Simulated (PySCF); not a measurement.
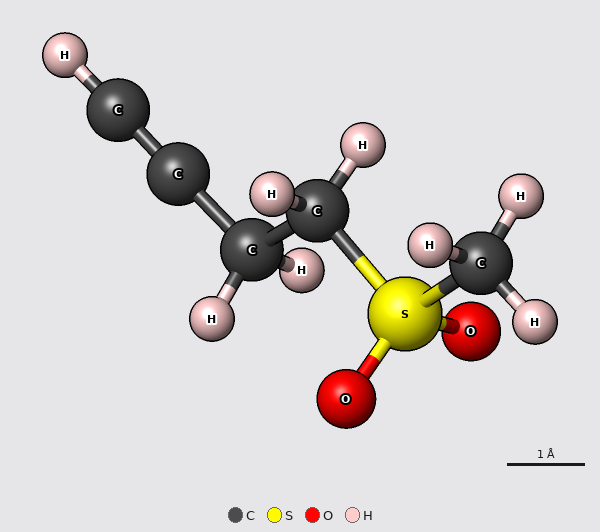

**Figure 1.** The structure (ball-and-stick view, seen at a tilt). Bond lengths as drawn: C–C 1.20 to 1.52 Å, C–H 1.05 to 1.09 Å, C–S 1.82 Å and O–S 1.44 Å.

## C₅H₈O₂S: spin–spin coupling calculation

The run: spin–spin coupling calculation of C₅H₈O₂S. Method and program: PBE0/6-31++G** indirect spin-spin coupling, non-relativistic, gas phase (PySCF 2.14.0).

The run did not end well. The geometry comes from this level: GFN2-xTB.

Input file
```
{"job": {"kind": "j", "xc": "PBE0", "basis": "6-31++G**", "scf": {"diis": false, "max_cycle": 53}}, "charge": 0, "multiplicity": 1}
C      3.677149    -0.657193    -0.264310
C      2.641593    -0.057886    -0.261453
C      1.371060     0.638159    -0.256670
C      0.199275    -0.326657    -0.155378
S     -1.307312     0.695232    -0.161460
C     -2.667624    -0.504324    -0.039534
O     -1.307512     1.509843     1.021900
O     -1.399046     1.361955    -1.430800
H      4.596232    -1.162695    -0.268226
H      1.267506     1.222290    -1.175549
H      1.332009     1.328992     0.590366
H      0.213376    -0.886638     0.775315
H      0.148198    -0.995047    -1.010119
H     -2.555487    -1.051756     0.887045
H     -3.596860     0.052128    -0.039036
H     -2.620156    -1.157458    -0.900887
```

The first line tells a small driver script what to run in PySCF; the rest is the geometry in Å.

Hardware: 1 CPU thread, shared host.

Launched with:
```bash
OMP_NUM_THREADS=1 python <driver script> task.json out
```

The program's output
```
final grid: 133184 points
cycle   1  E = -743.0821475096  dE =  1.751e+00  |g| = 1.091e+00  |ddm| = 2.274e+01
cycle   2  E = -742.4928527146  dE =  5.893e-01  |g| = 2.060e+00  |ddm| = 5.667e+00
cycle   3  E = -741.5381561114  dE =  9.547e-01  |g| = 2.989e+00  |ddm| = 6.862e+00
cycle   4  E = -731.0400966274  dE =  1.050e+01  |g| = 6.362e+00  |ddm| = 3.222e+01
cycle   5  E = -690.1426356602  dE =  4.090e+01  |g| = 9.972e+00  |ddm| = 1.202e+03
cycle   6  E = -636.3373392027  dE =  5.381e+01  |g| = 1.447e+01  |ddm| = 1.154e+03
cycle   7  E = -628.3345791507  dE =  8.003e+00  |g| = 1.295e+01  |ddm| = 1.599e+02
cycle   8  E = -618.8583609252  dE =  9.476e+00  |g| = 1.456e+01  |ddm| = 1.754e+02
cycle   9  E = -556.3796954733  dE =  6.248e+01  |g| = 1.438e+01  |ddm| = 1.305e+02
cycle  10  E = -354.1381346034  dE =  2.022e+02  |g| = 2.002e+01  |ddm| = 1.868e+02
cycle  11  E = -440.8362726380  dE = -8.670e+01  |g| = 1.166e+01  |ddm| = 2.859e+02
cycle  12  E = -118.9429413349  dE =  3.219e+02  |g| = 2.046e+01  |ddm| = 6.959e+02
cycle  13  E = -441.0363696159  dE = -3.221e+02  |g| = 1.202e+01  |ddm| = 6.823e+02
cycle  14  E = -127.9324582742  dE =  3.131e+02  |g| = 2.072e+01  |ddm| = 4.193e+02
cycle  15  E = -440.8744442742  dE = -3.129e+02  |g| = 1.204e+01  |ddm| = 4.180e+02
cycle  16  E = -127.9415393298  dE =  3.129e+02  |g| = 2.073e+01  |ddm| = 4.183e+02
cycle  17  E = -440.8731581360  dE = -3.129e+02  |g| = 1.204e+01  |ddm| = 4.183e+02
cycle  18  E = -127.9412931723  dE =  3.129e+02  |g| = 2.073e+01  |ddm| = 4.183e+02
cycle  19  E = -440.8731453910  dE = -3.129e+02  |g| = 1.204e+01  |ddm| = 4.183e+02
cycle  20  E = -127.9412889630  dE =  3.129e+02  |g| = 2.073e+01  |ddm| = 4.183e+02
cycle  21  E = -440.8731452564  dE = -3.129e+02  |g| = 1.204e+01  |ddm| = 4.183e+02
cycle  22  E = -127.9412889101  dE =  3.129e+02  |g| = 2.073e+01  |ddm| = 4.183e+02
cycle  23  E = -440.8731452550  dE = -3.129e+02  |g| = 1.204e+01  |ddm| = 4.183e+02
cycle  24  E = -127.9412889095  dE =  3.129e+02  |g| = 2.073e+01  |ddm| = 4.183e+02
cycle  25  E = -440.8731452550  dE = -3.129e+02  |g| = 1.204e+01  |ddm| = 4.183e+02
cycle  26  E = -127.9412889095  dE =  3.129e+02  |g| = 2.073e+01  |ddm| = 4.183e+02
cycle  27  E = -440.8731452550  dE = -3.129e+02  |g| = 1.204e+01  |ddm| = 4.183e+02
cycle  28  E = -127.9412889095  dE =  3.129e+02  |g| = 2.073e+01  |ddm| = 4.183e+02
cycle  29  E = -440.8731452550  dE = -3.129e+02  |g| = 1.204e+01  |ddm| = 4.183e+02
cycle  30  E = -127.9412889095  dE =  3.129e+02  |g| = 2.073e+01  |ddm| = 4.183e+02
cycle  31  E = -440.8731452550  dE = -3.129e+02  |g| = 1.204e+01  |ddm| = 4.183e+02
cycle  32  E = -127.9412889095  dE =  3.129e+02  |g| = 2.073e+01  |ddm| = 4.183e+02
cycle  33  E = -440.8731452550  dE = -3.129e+02  |g| = 1.204e+01  |ddm| = 4.183e+02
cycle  34  E = -127.9412889095  dE =  3.129e+02  |g| = 2.073e+01  |ddm| = 4.183e+02
cycle  35  E = -440.8731452550  dE = -3.129e+02  |g| = 1.204e+01  |ddm| = 4.183e+02
cycle  36  E = -127.9412889095  dE =  3.129e+02  |g| = 2.073e+01  |ddm| = 4.183e+02
cycle  37  E = -440.8731452550  dE = -3.129e+02  |g| = 1.204e+01  |ddm| = 4.183e+02
cycle  38  E = -127.9412889095  dE =  3.129e+02  |g| = 2.073e+01  |ddm| = 4.183e+02
cycle  39  E = -440.8731452550  dE = -3.129e+02  |g| = 1.204e+01  |ddm| = 4.183e+02
cycle  40  E = -127.9412889095  dE =  3.129e+02  |g| = 2.073e+01  |ddm| = 4.183e+02
cycle  41  E = -440.8731452550  dE = -3.129e+02  |g| = 1.204e+01  |ddm| = 4.183e+02
cycle  42  E = -127.9412889095  dE =  3.129e+02  |g| = 2.073e+01  |ddm| = 4.183e+02
cycle  43  E = -440.8731452550  dE = -3.129e+02  |g| = 1.204e+01  |ddm| = 4.183e+02
cycle  44  E = -127.9412889095  dE =  3.129e+02  |g| = 2.073e+01  |ddm| = 4.183e+02
cycle  45  E = -440.8731452550  dE = -3.129e+02  |g| = 1.204e+01  |ddm| = 4.183e+02
cycle  46  E = -127.9412889095  dE =  3.129e+02  |g| = 2.073e+01  |ddm| = 4.183e+02
cycle  47  E = -440.8731452550  dE = -3.129e+02  |g| = 1.204e+01  |ddm| = 4.183e+02
cycle  48  E = -127.9412889095  dE =  3.129e+02  |g| = 2.073e+01  |ddm| = 4.183e+02
cycle  49  E = -440.8731452550  dE = -3.129e+02  |g| = 1.204e+01  |ddm| = 4.183e+02
cycle  50  E = -127.9412889095  dE =  3.129e+02  |g| = 2.073e+01  |ddm| = 4.183e+02
cycle  51  E = -440.8731452550  dE = -3.129e+02  |g| = 1.204e+01  |ddm| = 4.183e+02
cycle  52  E = -127.9412889095  dE =  3.129e+02  |g| = 2.073e+01  |ddm| = 4.183e+02
cycle  53  E = -440.8731452550  dE = -3.129e+02  |g| = 1.204e+01  |ddm| = 4.183e+02
SCF not converged, last energy = -440.8731452550
```

Outcome

| quantity | value |
| --- | --- |
| outcome | not converged |
| total energy | −440.873145 hartree |
| HOMO | −182.09 eV |
| LUMO | −179.51 eV |
| dipole moment | 497.15 D |
| wall time | 74 s |
| peak memory | 0.75 GiB |

What went wrong

Some settings of this run were drawn to be unusual or wrong. The run did not converge. At least one of its steps failed, so the values that rest on that step are not results.

Hardware: one thread of Arm Neoverse V2. The machine was shared with other jobs.
